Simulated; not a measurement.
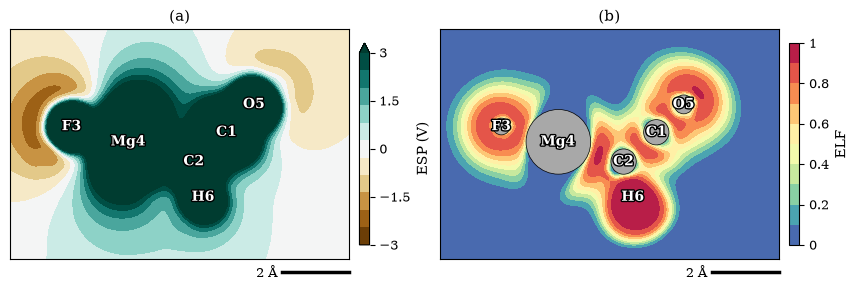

Figure. C₂HFMgO. (a) molecular electrostatic potential; (b) electron localisation function on the molecular plane. Grey discs cover the atomic cores in the ELF map.

Geometry: PBE0-D3(BJ)/def2-SVP.

All numbers below come from isolated molecule in a Gaussian basis; Kohn-Sham density functional theory, functional PBE0.

| atom | x (Å) | y (Å) | z (Å) |
| --- | --- | --- | --- |
| C | -0.5360 | 1.1762 | -1.1148 |
| C | -0.6103 | -0.1282 | -1.0275 |
| F | 1.6023 | -2.1197 | 1.3194 |
| Mg | 0.5882 | -1.1697 | 0.2396 |
| O | -0.4170 | 2.3355 | -1.1422 |
| H | -1.3433 | -0.6345 | -1.6645 |

**Interpret the plot.**

- The section cuts through C, F, Mg, O and H sites.
- C–O (1.17 Å): the ELF peaks at about 0.85 between the atoms; a short, multiple covalent bond.
- C–C (1.31 Å): the ELF peaks at about 0.90 between the atoms; a multiple bond.
- Mg–F (1.76 Å): the ELF peaks at about 0.85 in the valence shell of F, 0.5 Å from its nucleus, and is about 0.20 at the midpoint: an ionic contact with no shared pair.
- C–Mg (2.03 Å): the ELF peaks at about 0.90 in the valence shell of C, 0.8 Å from its nucleus, and is about 0.65 at the midpoint.
- C–H (1.10 Å): the ELF climbs to about 1 towards the hydrogen, as it does in any bond to H (a covalent bond by its length).
- The ELF also peaks beside O5, away from the bonds: lone-pair regions.
- Outside the dense part of the molecule the potential is most negative (−2.2 V) near F3.

The run behind this (6 atoms in its input) took 13 s on 2 threads of Intel Xeon at 2.5 GHz (Skylake/Cascade Lake). Launch command: `dft run input.yaml --threads 2 --pin off --max-ram 4350MiB --events-out events.jsonl --progress --plain --runs-dir runs`. The host was shared, so the time is rough. The program was a development build.
